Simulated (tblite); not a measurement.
# Run report: C$_{6}$H$_{9}$BFS (charge −1), geometry relaxation (part 2 of 4)

C$_{6}$H$_{9}$BFS, charge −1, SMILES C[B-](C)(F)c1cccs1; GFN2-xTB geometry optimisation, gas phase (tblite 0.8.0). 

Geometry of the input (Å):
```
C  -1.8791  -1.1399  0.1655
B  -1.0512  0.1030  -0.3444
C  -1.7405  1.2573  -1.0890
C  0.4830  0.1353  -0.0842
C  1.2704  -0.7731  0.6637
C  2.6373  -0.4400  0.6704
C  2.9136  0.7216  -0.0350
S  1.5076  1.3903  -0.6967
H  -1.9649  -1.8378  -0.6870
H  -1.4719  -1.7092  1.0094
H  -2.9365  -0.8591  0.4207
H  -2.3810  1.8173  -0.3619
H  -1.1068  1.9935  -1.5700
H  -2.4651  0.8747  -1.8463
H  0.8480  -1.6294  1.1508
H  3.4098  -1.0178  1.2132
H  3.8817  1.2035  -0.1674
F  -0.9218  0.8681  0.9243
```

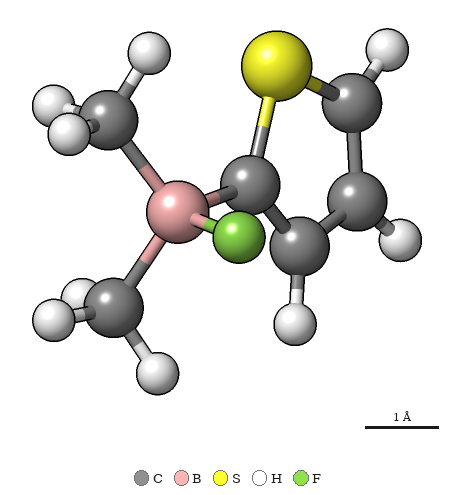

Figure 1. The geometry at step 76 of the log (ball-and-stick view, seen at a tilt).

Trajectory as extended XYZ, continued:
```
18
Properties=species:S:1:pos:R:3:forces:R:3 step=40 energy=-731.57504
C    -1.8616   -1.1366    0.1498    0.0020  -0.0090   0.0130
B    -1.1655    0.3535    0.1611    0.0340  -0.0070   0.0210
C    -1.7297    1.2726   -1.0807   -0.0140   0.0190  -0.0080
C     0.4672    0.2248    0.1361    0.0230   0.0270   0.0010
C     1.2789   -0.7083    0.7097   -0.0220   0.0250   0.0030
C     2.6683   -0.4892    0.5509   -0.0090  -0.0230   0.0070
C     2.9356    0.6384   -0.1517   -0.0120  -0.0260  -0.0030
S     1.4767    1.4319   -0.6207   -0.0550   0.0040  -0.0440
H    -1.6929   -1.6549   -0.7959    0.0310   0.0000   0.0390
H    -1.4914   -1.7783    0.9493   -0.0030  -0.0100   0.0000
H    -2.9406   -1.0514    0.2850    0.0060   0.0000  -0.0130
H    -2.5442    1.9152   -0.7444   -0.0150  -0.0320  -0.0230
H    -0.9663    1.9257   -1.5056    0.0020   0.0220   0.0120
H    -2.1144    0.6553   -1.8946    0.0110   0.0410  -0.0050
H     0.8896   -1.5518    1.2562   -0.0130  -0.0030  -0.0270
H     3.4313   -1.1471    0.9390    0.0240  -0.0250   0.0320
H     3.8868    1.0531   -0.4286    0.0010   0.0110  -0.0030
F    -1.4949    1.0055    1.4216    0.0100  -0.0140  -0.0010
18
Properties=species:S:1:pos:R:3:forces:R:3 step=45 energy=-731.57863
C    -1.8573   -1.1408    0.1538    0.0360   0.0100   0.0020
B    -1.1663    0.3539    0.1588   -0.0540   0.0210   0.0120
C    -1.7314    1.2866   -1.0779    0.0210  -0.0260   0.0160
C     0.4667    0.2322    0.1287   -0.0390  -0.0310   0.0090
C     1.2735   -0.7015    0.7066    0.0180  -0.0250   0.0260
C     2.6654   -0.4916    0.5536   -0.0100   0.0090  -0.0250
C     2.9344    0.6314   -0.1572    0.0090  -0.0080  -0.0360
S     1.4766    1.4281   -0.6395    0.0730  -0.0410   0.0120
H    -1.6656   -1.6775   -0.7755    0.0190  -0.0110  -0.0210
H    -1.4898   -1.7609    0.9710   -0.0140  -0.0140   0.0130
H    -2.9395   -1.0675    0.2730    0.0320   0.0180  -0.0240
H    -2.5683    1.9069   -0.7579   -0.0120  -0.0110   0.0420
H    -0.9719    1.9603   -1.4795   -0.0150   0.0080   0.0340
H    -2.0877    0.6757   -1.9075    0.0190  -0.0140  -0.0460
H     0.8808   -1.5468    1.2462   -0.0360  -0.0050   0.0130
H     3.4257   -1.1517    0.9523   -0.0530   0.0550  -0.0230
H     3.8884    1.0373   -0.4414   -0.0290   0.0150   0.0100
F    -1.5010    0.9845    1.4286    0.0360   0.0470  -0.0140
18
Properties=species:S:1:pos:R:3:forces:R:3 step=50 energy=-731.58520
C    -1.8319   -1.1480    0.1581   -0.0260  -0.0020  -0.0080
B    -1.1763    0.3618    0.1668    0.0780  -0.0130  -0.0300
C    -1.7268    1.2970   -1.0738   -0.0400  -0.0020   0.0070
C     0.4550    0.2483    0.1462    0.0460   0.0060  -0.0410
C     1.2565   -0.6891    0.7252   -0.0270  -0.0140  -0.0600
C     2.6472   -0.4991    0.5451    0.0010  -0.0140  -0.0030
C     2.9245    0.6090   -0.1847   -0.0250   0.0030   0.0030
S     1.4742    1.4249   -0.6419   -0.0660   0.0200  -0.0530
H    -1.5880   -1.7074   -0.7468    0.0200   0.0460   0.0050
H    -1.4924   -1.7409    1.0078   -0.0160   0.0100  -0.0020
H    -2.9186   -1.0938    0.2258   -0.0200  -0.0020  -0.0230
H    -2.6086    1.8646   -0.7729    0.0010  -0.0290   0.0010
H    -0.9809    2.0227   -1.4058   -0.0370  -0.0040   0.0380
H    -2.0083    0.7075   -1.9501    0.0450  -0.0060   0.0660
H     0.8447   -1.5285    1.2602    0.0520   0.0030   0.0500
H     3.4036   -1.1614    0.9370    0.0350  -0.0430   0.0270
H     3.8741    1.0035   -0.4951    0.0190  -0.0100   0.0350
F    -1.5153    0.9874    1.4352   -0.0410   0.0530  -0.0100
18
Properties=species:S:1:pos:R:3:forces:R:3 step=56 energy=-731.59465
C    -1.8040   -1.1505    0.1650   -0.0490   0.0090  -0.0070
B    -1.1807    0.3739    0.1717   -0.0420   0.0060   0.0940
C    -1.7309    1.3151   -1.0531   -0.0040   0.0400  -0.0320
C     0.4438    0.2575    0.1306    0.0190  -0.0290   0.0440
C     1.2343   -0.6862    0.7137    0.0440   0.0240   0.0620
C     2.6268   -0.5149    0.5286   -0.0150  -0.0040  -0.0060
C     2.9077    0.5753   -0.2277    0.0430  -0.0130   0.0380
S     1.4648    1.4019   -0.6978    0.0390  -0.0570   0.0160
H    -1.4623   -1.7305   -0.6961   -0.0300   0.0610   0.0450
H    -1.5152   -1.6995    1.0631   -0.0330   0.0210  -0.0440
H    -2.8944   -1.1338    0.1414    0.0030  -0.0050  -0.0290
H    -2.6831    1.7842   -0.7969    0.0170  -0.0820  -0.0560
H    -1.0286    2.1242   -1.2692   -0.0680  -0.0070  -0.0170
H    -1.8694    0.7512   -1.9783   -0.0130   0.0400   0.0460
H     0.8221   -1.5001    1.2870    0.0190   0.0090  -0.0020
H     3.3758   -1.1751    0.9468   -0.0220   0.0430  -0.0610
H     3.8653    0.9548   -0.5309    0.0160   0.0170  -0.0200
F    -1.5392    1.0109    1.4384    0.0770  -0.0720  -0.0730
18
Properties=species:S:1:pos:R:3:forces:R:3 step=61 energy=-731.60136
C    -1.8050   -1.1404    0.1662    0.0130  -0.0030  -0.0090
B    -1.1879    0.3843    0.1911    0.0220   0.0060  -0.0620
C    -1.7283    1.3188   -1.0439   -0.0090   0.0020  -0.0090
C     0.4409    0.2619    0.1507   -0.0110   0.0150   0.0060
C     1.2347   -0.6788    0.7324   -0.0090  -0.0120   0.0260
C     2.6227   -0.5247    0.5165    0.0430   0.0230   0.0400
C     2.9055    0.5614   -0.2432    0.0090  -0.0010  -0.0360
S     1.4595    1.3853   -0.7071    0.0210   0.0450   0.0050
H    -1.4055   -1.7029   -0.6778   -0.0430  -0.0320  -0.0400
H    -1.5402   -1.6885    1.0705   -0.0550   0.0040   0.0110
H    -2.8927   -1.1508    0.0876    0.0130   0.0260  -0.0030
H    -2.7190    1.7207   -0.8286    0.0080   0.0100  -0.0110
H    -1.0606    2.1670   -1.2166   -0.1040  -0.0200  -0.0200
H    -1.8013    0.7613   -1.9780    0.0410   0.0060  -0.0310
H     0.8261   -1.4818    1.3204   -0.0020  -0.0450   0.0310
H     3.3723   -1.1904    0.9169    0.0390  -0.0210   0.0130
H     3.8621    0.9329   -0.5609   -0.0060  -0.0010  -0.0260
F    -1.5505    1.0230    1.4401    0.0300  -0.0030   0.1130
18
Properties=species:S:1:pos:R:3:forces:R:3 step=66 energy=-731.60901
C    -1.8048   -1.1338    0.1621   -0.0020  -0.0160  -0.0280
B    -1.1822    0.3906    0.1878   -0.0010  -0.0160   0.0250
C    -1.7375    1.3289   -1.0371   -0.0320  -0.0050  -0.0050
C     0.4444    0.2578    0.1430    0.0180  -0.0090   0.0080
C     1.2347   -0.6753    0.7448    0.0390   0.0080  -0.0070
C     2.6245   -0.5252    0.5247    0.0160  -0.0290  -0.0230
C     2.9094    0.5427   -0.2606   -0.0030   0.0030  -0.0020
S     1.4655    1.3636   -0.7364   -0.0150   0.0140   0.0360
H    -1.3669   -1.7169   -0.6494   -0.0120  -0.0210  -0.0030
H    -1.5832   -1.6543    1.0940   -0.0440  -0.0240  -0.0150
H    -2.8876   -1.1584    0.0275    0.0240   0.0790   0.0270
H    -2.7657    1.6423   -0.8528   -0.0040   0.0050  -0.0150
H    -1.1402    2.2350   -1.1571   -0.0300  -0.0110   0.0090
H    -1.7254    0.8031   -1.9938    0.0310   0.0010   0.0300
H     0.8289   -1.4733    1.3463    0.0060   0.0490  -0.0230
H     3.3728   -1.1973    0.9193    0.0200   0.0220   0.0420
H     3.8652    0.9118   -0.5847   -0.0100  -0.0300  -0.0170
F    -1.5191    1.0173    1.4586   -0.0010  -0.0200  -0.0390
18
Properties=species:S:1:pos:R:3:forces:R:3 step=71 energy=-731.61434
C    -1.8101   -1.1274    0.1531    0.0030   0.0090   0.0310
B    -1.1720    0.3911    0.1912   -0.0410   0.0030   0.0100
C    -1.7507    1.3288   -1.0288    0.0540   0.0170   0.0070
C     0.4549    0.2536    0.1469   -0.0240   0.0030  -0.0190
C     1.2492   -0.6726    0.7542   -0.0130  -0.0060   0.0030
C     2.6378   -0.5319    0.5229   -0.0060   0.0290   0.0100
C     2.9152    0.5309   -0.2722    0.0190   0.0020  -0.0140
S     1.4686    1.3517   -0.7427    0.0600   0.0310  -0.0280
H    -1.3559   -1.7242   -0.6395   -0.0380  -0.0090   0.0090
H    -1.6380   -1.6468    1.0960    0.0050  -0.0250  -0.0160
H    -2.8876   -1.1232   -0.0141    0.0010   0.0360  -0.0160
H    -2.8041    1.5744   -0.8775    0.0440  -0.0540  -0.0110
H    -1.2153    2.2765   -1.1173    0.0140  -0.0230   0.0440
H    -1.6640    0.8238   -1.9926   -0.0190  -0.0030   0.0170
H     0.8429   -1.4554    1.3714   -0.0200  -0.0300   0.0060
H     3.3897   -1.1955    0.9278   -0.0190   0.0370   0.0030
H     3.8689    0.8922   -0.6082    0.0160  -0.0030  -0.0300
F    -1.4968    1.0123    1.4658   -0.0370  -0.0140  -0.0070
18
Properties=species:S:1:pos:R:3:forces:R:3 step=76 energy=-731.61743
C    -1.8124   -1.1260    0.1538   -0.0230  -0.0030  -0.0130
B    -1.1723    0.3898    0.1968    0.0420  -0.0060  -0.0110
C    -1.7457    1.3250   -1.0239   -0.0230  -0.0210  -0.0110
C     0.4568    0.2577    0.1463    0.0150   0.0190   0.0120
C     1.2500   -0.6694    0.7547   -0.0020   0.0280   0.0010
C     2.6392   -0.5273    0.5232   -0.0010   0.0070   0.0060
C     2.9200    0.5291   -0.2792    0.0070   0.0140   0.0020
S     1.4763    1.3573   -0.7443   -0.0350  -0.0410  -0.0100
H    -1.3658   -1.7272   -0.6394   -0.0170   0.0080  -0.0140
H    -1.6531   -1.6573    1.0917   -0.0060   0.0010   0.0120
H    -2.8879   -1.0989   -0.0229   -0.0150  -0.0140   0.0110
H    -2.8052    1.5504   -0.8870    0.0280  -0.0090   0.0150
H    -1.2221    2.2795   -1.0964    0.0110  -0.0140   0.0040
H    -1.6475    0.8222   -1.9876    0.0360   0.0250   0.0040
H     0.8415   -1.4532    1.3723    0.0120   0.0210  -0.0270
H     3.3922   -1.1838    0.9357   -0.0070  -0.0010  -0.0020
H     3.8739    0.8826   -0.6261   -0.0130  -0.0110   0.0060
F    -1.5053    1.0081    1.4686   -0.0110  -0.0040   0.0150
18
Properties=species:S:1:pos:R:3:forces:R:3 step=81 energy=-731.61878
C    -1.8182   -1.1250    0.1521   -0.0010  -0.0070  -0.0020
B    -1.1686    0.3877    0.1992   -0.0190  -0.0090   0.0080
C    -1.7421    1.3212   -1.0203    0.0150   0.0140   0.0010
C     0.4590    0.2626    0.1489   -0.0040  -0.0150  -0.0060
C     1.2534   -0.6608    0.7594    0.0030  -0.0120   0.0070
C     2.6416   -0.5220    0.5252   -0.0020  -0.0020  -0.0040
C     2.9215    0.5289   -0.2845   -0.0140  -0.0060  -0.0070
S     1.4753    1.3508   -0.7555    0.0050   0.0100  -0.0110
H    -1.3722   -1.7280   -0.6401   -0.0070  -0.0030   0.0020
H    -1.6697   -1.6564    1.0926    0.0010  -0.0010  -0.0180
H    -2.8926   -1.0906   -0.0321   -0.0020  -0.0040   0.0190
H    -2.8064    1.5230   -0.8913    0.0050   0.0070  -0.0140
H    -1.2349    2.2857   -1.0756    0.0000   0.0000   0.0070
H    -1.6177    0.8324   -1.9877    0.0100   0.0080   0.0010
H     0.8446   -1.4460    1.3725   -0.0040  -0.0020   0.0270
H     3.3925   -1.1800    0.9387    0.0070   0.0050   0.0030
H     3.8756    0.8727   -0.6382    0.0000   0.0190  -0.0060
F    -1.5083    1.0022    1.4731    0.0080  -0.0020  -0.0070
18
Properties=species:S:1:pos:R:3:forces:R:3 step=86 energy=-731.62009
C    -1.8300   -1.1265    0.1468    0.0070   0.0130   0.0220
B    -1.1694    0.3815    0.2005    0.0270   0.0100  -0.0200
C    -1.7332    1.3246   -1.0146   -0.0260  -0.0180  -0.0160
C     0.4590    0.2542    0.1444    0.0060  -0.0080   0.0070
C     1.2572   -0.6583    0.7664    0.0040   0.0030  -0.0070
C     2.6447   -0.5184    0.5256    0.0090   0.0040   0.0000
C     2.9200    0.5228   -0.2987    0.0040   0.0110   0.0040
S     1.4710    1.3357   -0.7767   -0.0340  -0.0310   0.0150
H    -1.3836   -1.7354   -0.6409   -0.0430   0.0160  -0.0080
H    -1.6894   -1.6569    1.0875    0.0330  -0.0280   0.0350
H    -2.9053   -1.0842   -0.0323    0.0200  -0.0060  -0.0320
H    -2.8063    1.4900   -0.9111   -0.0020   0.0280  -0.0270
H    -1.2542    2.3039   -1.0391    0.0100   0.0110   0.0190
H    -1.5672    0.8577   -1.9866    0.0020   0.0080  -0.0040
H     0.8506   -1.4328    1.3959    0.0120   0.0090  -0.0010
H     3.3991   -1.1686    0.9455    0.0020   0.0100   0.0030
H     3.8723    0.8751   -0.6526   -0.0300  -0.0230   0.0030
F    -1.5024    0.9938    1.4762    0.0000  -0.0090   0.0080
18
Properties=species:S:1:pos:R:3:forces:R:3 step=91 energy=-731.62252
C    -1.8420   -1.1341    0.1492    0.0070  -0.0060  -0.0100
B    -1.1745    0.3718    0.2024   -0.0180  -0.0170   0.0100
C    -1.7158    1.3288   -1.0131   -0.0020   0.0140   0.0040
C     0.4526    0.2436    0.1471   -0.0070  -0.0010  -0.0020
C     1.2599   -0.6555    0.7755   -0.0040   0.0040   0.0210
C     2.6453   -0.5105    0.5248   -0.0120   0.0100   0.0190
C     2.9079    0.5226   -0.3137   -0.0210  -0.0050   0.0110
S     1.4503    1.3181   -0.7934    0.0050   0.0010  -0.0190
H    -1.4196   -1.7368   -0.6557    0.0100   0.0000  -0.0110
H    -1.6811   -1.6756    1.0822    0.0090   0.0080  -0.0210
H    -2.9200   -1.0901   -0.0126    0.0090   0.0200   0.0160
H    -2.7920    1.4941   -0.9507   -0.0060   0.0000  -0.0030
H    -1.2373    2.3095   -0.9978   -0.0100  -0.0050   0.0010
H    -1.5087    0.8828   -1.9869   -0.0070   0.0040  -0.0040
H     0.8560   -1.4159    1.4227    0.0330  -0.0310   0.0050
H     3.4067   -1.1477    0.9516    0.0050   0.0020  -0.0010
H     3.8541    0.8774   -0.6776    0.0090  -0.0130  -0.0090
F    -1.5089    0.9759    1.4822    0.0010   0.0170  -0.0060
18
Properties=species:S:1:pos:R:3:forces:R:3 step=96 energy=-731.62351
C    -1.8515   -1.1348    0.1448    0.0030   0.0070  -0.0030
B    -1.1761    0.3655    0.2049    0.0070   0.0200  -0.0070
C    -1.7103    1.3287   -1.0102    0.0060   0.0020  -0.0010
C     0.4511    0.2338    0.1495   -0.0030  -0.0070   0.0090
C     1.2650   -0.6525    0.7885    0.0040  -0.0070   0.0000
C     2.6485   -0.5024    0.5310    0.0070   0.0000  -0.0010
C     2.9026    0.5216   -0.3205    0.0120   0.0010  -0.0090
S     1.4406    1.3021   -0.8083   -0.0070  -0.0100   0.0060
H    -1.4429   -1.7330   -0.6706    0.0040   0.0070  -0.0060
H    -1.6867   -1.6866    1.0705    0.0130  -0.0010  -0.0100
H    -2.9300   -1.0748   -0.0048   -0.0060  -0.0080   0.0100
H    -2.7898    1.4783   -0.9733   -0.0120  -0.0050   0.0150
H    -1.2472    2.3157   -0.9724   -0.0030   0.0090   0.0010
H    -1.4743    0.8983   -1.9843   -0.0040  -0.0010  -0.0100
H     0.8763   -1.4142    1.4439   -0.0090  -0.0010   0.0010
H     3.4164   -1.1332    0.9555   -0.0040   0.0060   0.0200
H     3.8469    0.8737   -0.6922    0.0030  -0.0070  -0.0100
F    -1.5058    0.9726    1.4845   -0.0110  -0.0040  -0.0040
18
Properties=species:S:1:pos:R:3:forces:R:3 step=101 energy=-731.62411
C    -1.8488   -1.1353    0.1427   -0.0050  -0.0020  -0.0010
B    -1.1770    0.3664    0.2012   -0.0050  -0.0180   0.0040
C    -1.7089    1.3322   -1.0127   -0.0150  -0.0080   0.0030
C     0.4491    0.2292    0.1517    0.0060   0.0140  -0.0070
C     1.2649   -0.6550    0.7916   -0.0040   0.0090  -0.0020
C     2.6480   -0.5001    0.5345    0.0000  -0.0120   0.0020
C     2.9007    0.5210   -0.3213    0.0000  -0.0180   0.0020
S     1.4357    1.2954   -0.8106    0.0190   0.0030  -0.0010
H    -1.4474   -1.7307   -0.6783   -0.0110   0.0150  -0.0190
H    -1.6681   -1.6893    1.0638    0.0100  -0.0010   0.0050
H    -2.9298   -1.0790    0.0108    0.0010  -0.0120  -0.0060
H    -2.7881    1.4872   -0.9680    0.0110  -0.0070   0.0040
H    -1.2405    2.3166   -0.9726   -0.0050   0.0100  -0.0090
H    -1.4806    0.9035   -1.9898   -0.0050   0.0050   0.0080
H     0.8779   -1.4195    1.4454   -0.0010   0.0170   0.0030
H     3.4151   -1.1269    0.9660    0.0130   0.0030   0.0080
H     3.8447    0.8707   -0.6971   -0.0100  -0.0030  -0.0010
F    -1.5142    0.9721    1.4792    0.0020   0.0050   0.0070
18
Properties=species:S:1:pos:R:3:forces:R:3 step=106 energy=-731.62479
C    -1.8572   -1.1337    0.1367    0.0100  -0.0040  -0.0010
B    -1.1768    0.3632    0.2028    0.0010   0.0090  -0.0020
C    -1.7059    1.3325   -1.0098    0.0050   0.0110   0.0010
C     0.4507    0.2221    0.1537   -0.0020   0.0040  -0.0060
C     1.2706   -0.6534    0.8007   -0.0040   0.0080   0.0050
C     2.6536   -0.4976    0.5410   -0.0070   0.0070   0.0040
C     2.9005    0.5138   -0.3279   -0.0040  -0.0010   0.0000
S     1.4333    1.2802   -0.8214    0.0000   0.0010  -0.0130
H    -1.4726   -1.7151   -0.7019    0.0000  -0.0050  -0.0030
H    -1.6611   -1.7002    1.0472    0.0060  -0.0130  -0.0130
H    -2.9404   -1.0746    0.0228    0.0080   0.0050   0.0080
H    -2.7870    1.4707   -0.9748   -0.0140   0.0040   0.0020
H    -1.2531    2.3242   -0.9602   -0.0050  -0.0060   0.0050
H    -1.4622    0.9154   -1.9879   -0.0020  -0.0090   0.0010
H     0.8879   -1.4133    1.4622   -0.0100   0.0160   0.0120
H     3.4258   -1.1099    0.9847   -0.0080  -0.0090  -0.0100
H     3.8397    0.8648   -0.7129    0.0180  -0.0080   0.0070
F    -1.5130    0.9693    1.4814    0.0090  -0.0090  -0.0010
```

Run time: the GFN2-xTB geometry optimisation behind this (18 atoms in its input) took 2.7 s of wall time on one thread of Arm Neoverse V2. The host was shared with other jobs.
